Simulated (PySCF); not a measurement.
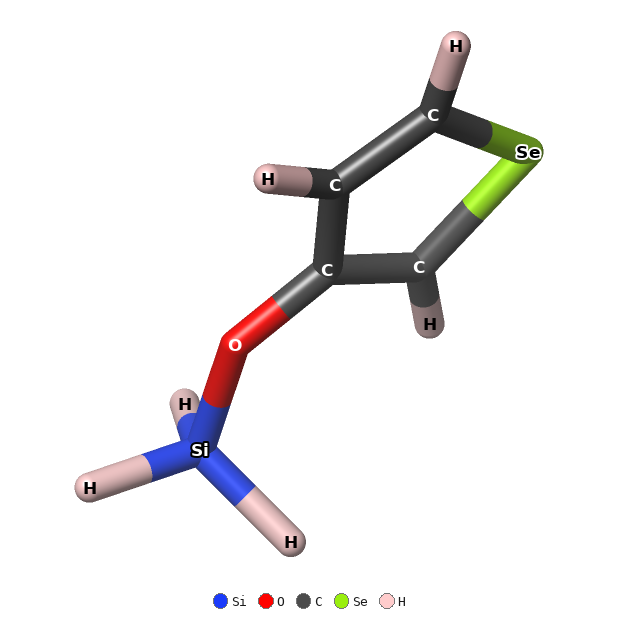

The geometry was computed by an optimisation with GFN2-xTB. No frequency run is at hand to confirm it as a minimum. Properties computed with B3LYP/def2-SVPD, gas phase (PySCF 2.14.0). Excitations: vertical, linear response.

What does the calculation give?

The species is C4H6OSeSi (`[SiH3]Oc1cc[se]c1`).
- dipole moment: 0.39 D
- HOMO energy (Kohn–Sham orbital): −6.19 eV
- LUMO energy (Kohn–Sham orbital): −0.75 eV
- HOMO–LUMO gap: 5.44 eV
- mean static polarisability: 99.7 bohr³
- lowest vertical singlet excitation: 4.75 eV
- its oscillator strength: 0.001
- brightest of the 8 lowest singlets: 5.00 eV
- its oscillator strength: 0.10

The geometry is semi-empirical. Around Se, Si such bond lengths and angles can be off by a tenth of an ångström or more and by several degrees, and values that hang on the shape move with them.

Run time: the TDDFT B3LYP/def2-SVPD run behind this (13 atoms in its input) took 33 s on one thread (processor not recorded).
